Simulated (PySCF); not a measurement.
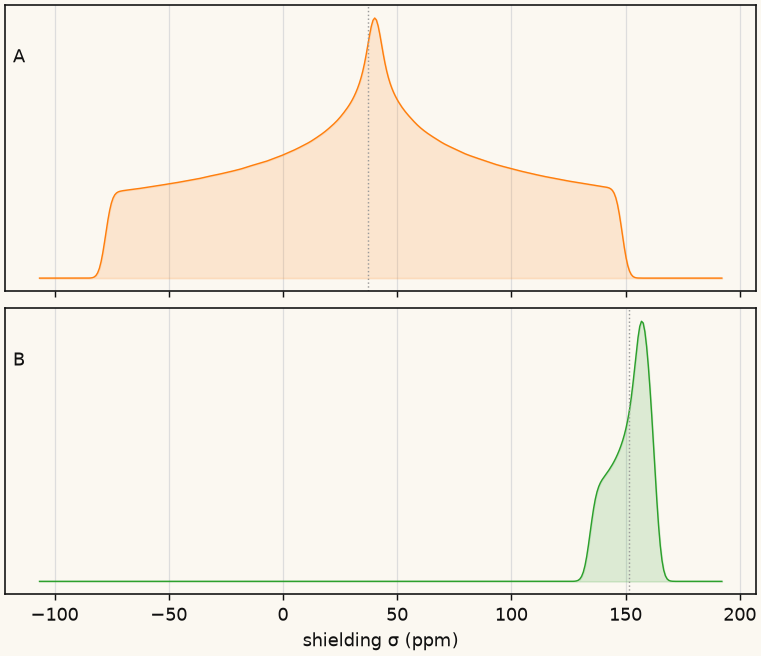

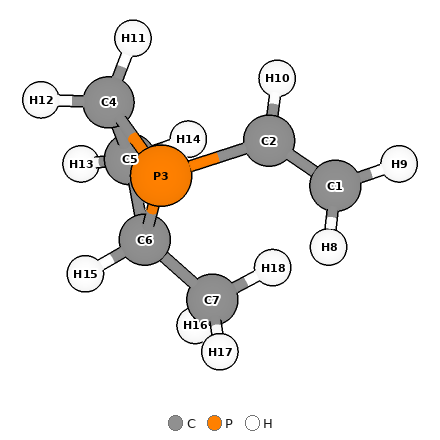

Static powder patterns (¹³C) from GIAO shielding tensors of C₆H₁₁P, SMILES C=CP1CC[C@H]1C, PBE0/pcSseg-1 in PySCF, at a GFN2-xTB geometry (no frequency check); absolute shielding, one fixed geometry of the isolated molecule without any motion, no dipolar terms. The dotted line is the isotropic value; skew is 3(σiso − σ22)/span.

Question: The panels belong to C2 and C6. Which is which?

Answer: panel A: C2, σ11, σ22, σ33 = −78, 40, 149 ppm, isotropic 37, span 226 ppm, skew −0.04; panel B: C6, σ11, σ22, σ33 = 134, 157, 163 ppm, isotropic 152, span 29 ppm, skew −0.57.

Known limits of this run: the tight-binding geometry is rougher than a DFT one and adds to the error; one conformer of a flexible molecule.

The PBE0/pcSseg-1 NMR shielding run behind this (18 atoms in its input) took 43 s of wall time on one thread of Intel Xeon Platinum 8259CL, with a peak memory of 0.83 GiB. The host was shared with other jobs, which can slow a run.
